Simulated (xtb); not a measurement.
# Run report: CCl$_{2}$NSn, geometry relaxation (part 1 of 3)

- system: CCl$_{2}$NSn, multiplicity 2, SMILES N#[C][Sn]([Cl])[Cl]
- method: GFN1-xTB (xtb 6.7.1)

The geometry comes from this level: PBE0-D4/def2-TZVP.

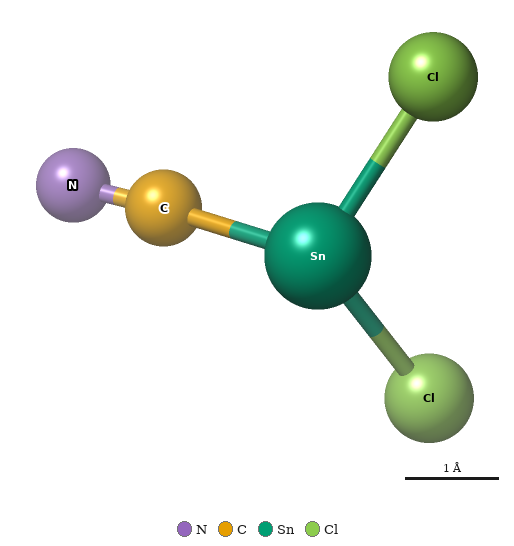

Fig. 1: The starting structure (ball-and-stick view, seen at a tilt). Sticks mark near contacts. Bond lengths as drawn: Cl–Sn 2.32 Å, C–N 1.15 Å and C–Sn 2.12 Å.

Input file (start.xyz):
```
5

N     -1.95900     0.14660    -1.55500
C     -1.04010     0.21630    -0.86130
Sn     0.65250     0.56210     0.37520
Cl     0.06040    -0.21470     2.47750
Cl     2.33590    -0.78400    -0.47780
```

Run as:
```bash
xtb --gfn 1 --ohess vtight -u 1 -- start.xyz > out.txt 2> xtb.err
```

Output:
```
* xtb version 6.7.1
   ID    Z sym.   atoms
    1    7 N      1
    2    6 C      2
    3   50 Sn     3
    4   17 Cl     4, 5

           -------------------------------------------------
          |                Calculation Setup                |
           -------------------------------------------------

          program call               : xtb --gfn 1 --ohess vtight -u 1 -- start.xyz
          coordinate file            : start.xyz
          omp threads                :                     1

           -------------------------------------------------
          |                 G F N 1 - x T B                 |
           -------------------------------------------------

      * Hamiltonian:
        H0-scaling (s, p, d)           1.850000    2.250000    2.000000
        zeta-weighting                 0.000000
      * Dispersion:
        s8                             2.400000
        a1                             0.630000
        a2                             5.000000
        s9                             0.000000
      * Repulsion:
        kExp                           1.500000
        rExp                           1.000000
      * Coulomb:
        alpha                          2.000000
        third order                    atomic
        anisotropic                    false
      * Halogen bond correction:
        rad-scale                      1.300000
        damping                        0.440000

          ...................................................
          :                      SETUP                      :
          :.................................................:
          :  # basis functions                  38          :
          :  # atomic orbitals                  35          :
          :  # shells                           13          :
          :  # electrons                        27          :
          :  # halogen bonds                     2          :
          :  max. iterations                   250          :
          :  Hamiltonian                  GFN1-xTB          :
          :  restarted?                      false          :
          :  GBSA solvation                  false          :
          :  PC potential                    false          :
          :  electronic temp.          300.0000000     K    :
          :  accuracy                    1.0000000          :
          :  -> integral cutoff          0.2500000E+02      :
          :  -> integral neglect         0.1000000E-07      :
          :  -> SCF convergence          0.1000000E-05 Eh   :
          :  -> wf. convergence          0.2000000E-04 e    :
          :  Broyden damping             0.4000000          :
          :  net charge                          0          :
          :  unpaired electrons                  1          :
          ...................................................

 iter      E             dE          RMSdq      gap      omega  full diag
   1    -16.2819598 -0.162820E+02  0.612E+00    3.78       0.0  T
   2    -16.3742224 -0.922627E-01  0.425E+00    3.33       1.0  T
   3    -16.3884012 -0.141788E-01  0.271E+00    3.69       1.0  T
   4    -16.3893915 -0.990246E-03  0.737E-01    3.76       1.0  T
   5    -16.3908316 -0.144014E-02  0.148E-01    3.67       1.0  T
   6    -16.3909243 -0.926665E-04  0.814E-03    3.68       5.5  T
   7    -16.3909244 -0.115291E-06  0.154E-03    3.68      29.1  T
   8    -16.3909244 -0.139560E-07  0.130E-04    3.68     343.4  T
   9    -16.3909244 -0.730331E-10  0.131E-05    3.68    3424.8  T

   *** convergence criteria satisfied after 9 iterations ***

         #    Occupation            Energy/Eh            Energy/eV
      -------------------------------------------------------------
         1        2.0000           -0.9796160             -26.6567
       ...           ...                  ...                  ...
         8        2.0000           -0.5072571             -13.8032
         9        2.0000           -0.5001264             -13.6091
        10        2.0000           -0.4943169             -13.4510
        11        2.0000           -0.4840183             -13.1708
        12        2.0000           -0.4792811             -13.0419
        13        2.0000           -0.4773820             -12.9902
        14        1.0000           -0.4201144             -11.4319 (HOMO)
        15                         -0.2847851              -7.7494 (LUMO)
        16                         -0.2813632              -7.6563
        17                         -0.1762639              -4.7964
        18                         -0.1711071              -4.6561
        19                         -0.1705765              -4.6416
       ...                                ...                  ...
        35                          1.1219722              30.5304
      -------------------------------------------------------------
                  HL-Gap            0.1353293 Eh            3.6825 eV
             Fermi-level           -0.4005699 Eh          -10.9001 eV

 SCC (total)                   0 d,  0 h,  0 min,  0.009 sec
 SCC setup                      ...        0 min,  0.000 sec (  0.984%)
 Dispersion                     ...        0 min,  0.000 sec (  0.365%)
 classical contributions        ...        0 min,  0.000 sec (  0.112%)
 integral evaluation            ...        0 min,  0.002 sec ( 23.220%)
 iterations                     ...        0 min,  0.003 sec ( 36.602%)
 molecular gradient             ...        0 min,  0.003 sec ( 36.131%)
 printout                       ...        0 min,  0.000 sec (  2.416%)

         :::::::::::::::::::::::::::::::::::::::::::::::::::::
         ::                     SUMMARY                     ::
         :::::::::::::::::::::::::::::::::::::::::::::::::::::
         :: total energy             -16.286314418738 Eh    ::
         :: gradient norm              0.044858821326 Eh/a0 ::
         :: HOMO-LUMO gap              3.682497735862 eV    ::
         ::.................................................::
         :: SCC energy               -16.390924434850 Eh    ::
         :: -> electrostatic           0.012835524977 Eh    ::
         :: repulsion energy           0.107089417345 Eh    ::
         :: dispersion energy         -0.002479401233 Eh    ::
         :: halogen bond corr.         0.000000000000 Eh    ::
         :: add. restraining           0.000000000000 Eh    ::
         :: total charge               0.000000000000 e     ::
         :::::::::::::::::::::::::::::::::::::::::::::::::::::

      -----------------------------------------------------------
     |                   =====================                   |
     |                        A N C O P T                        |
     |                   =====================                   |
     |               Approximate Normal Coordinate               |
     |                Rational Function Optimizer                |
      -----------------------------------------------------------

          ...................................................
          :                      SETUP                      :
          :.................................................:
          :   optimization level         verytight          :
          :   max. optcycles                   200          :
          :   ANC micro-cycles                  20          :
          :   degrees of freedom                 9          :
          :.................................................:
          :   RF solver                   davidson          :
          :   write xtbopt.log                true          :
          :   linear?                        false          :
          :   energy convergence         0.1000000E-06 Eh   :
          :   grad. convergence          0.2000000E-03 Eh/α :
          :   maximum RF displ.          1.0000000          :
          :   Hlow (freq-cutoff)         0.1000000E-01      :
          :   Hmax (freq-cutoff)         5.0000000          :
          :   S6 in model hess.         20.0000000          :
          ...................................................

generating ANC from exact Hessian ...
Using Lindh-Hessian (1995)
 Shifting diagonal of input Hessian by    1.0202140008054434E-002
 Lowest  eigenvalues of input Hessian
    0.010000    0.000000    0.000000    0.000000    0.000000    0.000000
    0.000000    0.011156    0.011297    0.011817    0.070527    0.097868
    0.122594    0.182761    2.193779
 Highest eigenvalues
    0.011817    0.070527    0.097868    0.122594    0.182761    2.193779

........................................................................
.............................. CYCLE    1 ..............................
........................................................................

 iter      E             dE          RMSdq      gap      omega  full diag
   1    -16.3909244 -0.163909E+02  0.425E-06    3.68       0.0  T
   2    -16.3909244 -0.355271E-14  0.150E-06    3.68   29745.0  T
   3    -16.3909244 -0.355271E-14  0.884E-07    3.68   50615.5  T
     SCC iter.                  ...        0 min,  0.001 sec
     gradient                   ...        0 min,  0.003 sec
 * total energy  :   -16.2863144 Eh     change       -0.1158185E-11 Eh
   gradient norm :     0.0448589 Eh/α   predicted     0.0000000E+00 (-100.00%)
   displ. norm   :     0.3913417 α      lambda       -0.1208190E-01
   maximum displ.:     0.2271464 α      in ANC's #6, #5, #2, ...

........................................................................
.............................. CYCLE    2 ..............................
........................................................................

 iter      E             dE          RMSdq      gap      omega  full diag
   1    -16.3859860 -0.163860E+02  0.929E-01    4.31       0.0  T
   2    -16.3878622 -0.187622E-02  0.259E-01    4.17       1.0  T
   3    -16.3882292 -0.366965E-03  0.124E-01    4.23       1.0  T
   4    -16.3882864 -0.572402E-04  0.456E-02    4.21       1.0  T
   5    -16.3882875 -0.112742E-05  0.257E-02    4.21       1.7  T
   6    -16.3882888 -0.131667E-05  0.675E-04    4.21      66.2  T
   7    -16.3882888 -0.138342E-08  0.222E-04    4.21     201.6  T
   8    -16.3882888 -0.362697E-10  0.100E-06    4.21   44691.0  T
   9    -16.3882888 -0.355271E-14  0.497E-07    4.21   89992.9  T
     SCC iter.                  ...        0 min,  0.003 sec
     gradient                   ...        0 min,  0.003 sec
 * total energy  :   -16.2886018 Eh     change       -0.2287387E-02 Eh
   gradient norm :     0.0266039 Eh/α   predicted    -0.6966117E-02 ( 204.54%)
   displ. norm   :     0.1461453 α      lambda       -0.3505336E-02
   maximum displ.:     0.0944900 α      in ANC's #6, #5, #2, ...

........................................................................
.............................. CYCLE    3 ..............................
........................................................................

 iter      E             dE          RMSdq      gap      omega  full diag
   1    -16.3925091 -0.163925E+02  0.368E-01    4.14       0.0  T
   2    -16.3929480 -0.438861E-03  0.119E-01    4.21       1.0  T
   3    -16.3930295 -0.814907E-04  0.355E-02    4.19       1.3  T
   4    -16.3930344 -0.492216E-05  0.208E-02    4.19       2.2  T
   5    -16.3930346 -0.232314E-06  0.102E-02    4.20       4.4  T
   6    -16.3930349 -0.225869E-06  0.201E-04    4.19     222.2  T
   7    -16.3930349 -0.480611E-10  0.801E-05    4.19     558.5  T
   8    -16.3930349 -0.619593E-11  0.143E-07    4.19  100000.0  T
     SCC iter.                  ...        0 min,  0.002 sec
     gradient                   ...        0 min,  0.003 sec
 * total energy  :   -16.2904557 Eh     change       -0.1853875E-02 Eh
   gradient norm :     0.0033067 Eh/α   predicted    -0.1790101E-02 (  -3.44%)
   displ. norm   :     0.0576115 α      lambda       -0.1141371E-03
   maximum displ.:     0.0476776 α      in ANC's #2, #6, #5, ...

........................................................................
.............................. CYCLE    4 ..............................
........................................................................

 iter      E             dE          RMSdq      gap      omega  full diag
   1    -16.3925092 -0.163925E+02  0.363E-02    4.18       0.0  T
   2    -16.3925112 -0.196027E-05  0.913E-03    4.18       4.9  T
   3    -16.3925112  0.423141E-08  0.750E-03    4.18       6.0  T
   4    -16.3925113 -0.868251E-07  0.338E-03    4.18      13.2  T
   5    -16.3925113 -0.128462E-08  0.276E-04    4.18     161.8  T
   6    -16.3925113 -0.510244E-09  0.256E-05    4.18    1744.7  T
   7    -16.3925113 -0.515143E-12  0.105E-06    4.18   42397.1  T
     SCC iter.                  ...        0 min,  0.002 sec
     gradient                   ...        0 min,  0.003 sec
 * total energy  :   -16.2905318 Eh     change       -0.7615606E-04 Eh
   gradient norm :     0.0040828 Eh/α   predicted    -0.5725861E-04 ( -24.81%)
   displ. norm   :     0.0558366 α      lambda       -0.7194740E-04
   maximum displ.:     0.0324819 α      in ANC's #2, #6, #5, ...

........................................................................
.............................. CYCLE    5 ..............................
........................................................................

 iter      E             dE          RMSdq      gap      omega  full diag
   1    -16.3923194 -0.163923E+02  0.154E-02    4.17       0.0  T
   2    -16.3923202 -0.854888E-06  0.636E-03    4.17       7.0  T
   3    -16.3923205 -0.210312E-06  0.334E-03    4.17      13.4  T
   4    -16.3923205 -0.887975E-08  0.123E-03    4.17      36.4  T
   5    -16.3923205 -0.336147E-08  0.621E-04    4.17      72.0  T
   6    -16.3923205 -0.495930E-09  0.634E-06    4.17    7049.7  T
   7    -16.3923205 -0.177636E-13  0.108E-06    4.17   41533.1  T
     SCC iter.                  ...        0 min,  0.002 sec
     gradient                   ...        0 min,  0.003 sec
 * total energy  :   -16.2905837 Eh     change       -0.5184344E-04 Eh
   gradient norm :     0.0058046 Eh/α   predicted    -0.3608653E-04 ( -30.39%)
   displ. norm   :     0.0635180 α      lambda       -0.5877872E-04
   maximum displ.:     0.0446025 α      in ANC's #3, #5, #6, ...
```

The xtb run behind this (5 atoms in its input) took 0.35 s of wall time on one thread of Arm Neoverse N1. The host was shared with other jobs, which can slow a run.
